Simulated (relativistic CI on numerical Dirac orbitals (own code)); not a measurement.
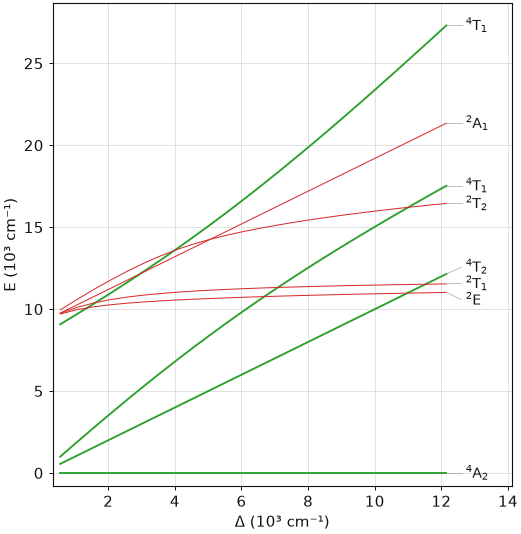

Energies of the terms of d⁷ in a tetrahedral field as Δ is swept, with B = 560 cm⁻¹, C = 2,320 cm⁻¹. Parametric ligand-field model of a d shell (Racah B and C, crystal field, no spin-orbit coupling), computed by exact diagonalisation. Parity subscripts are left off.

Where does the ground state change, and which bands are spin-allowed?

Answer. The ground term is ⁴A₂ over the whole range. At Δ = 6,610 cm⁻¹ the lowest spin-allowed transitions from ⁴A₂ go to ⁴T₂ at 6,610 cm⁻¹ (1510 nm), ⁴T₁ at 10,700 cm⁻¹ (938 nm) and ⁴T₁ at 17,600 cm⁻¹ (569 nm).
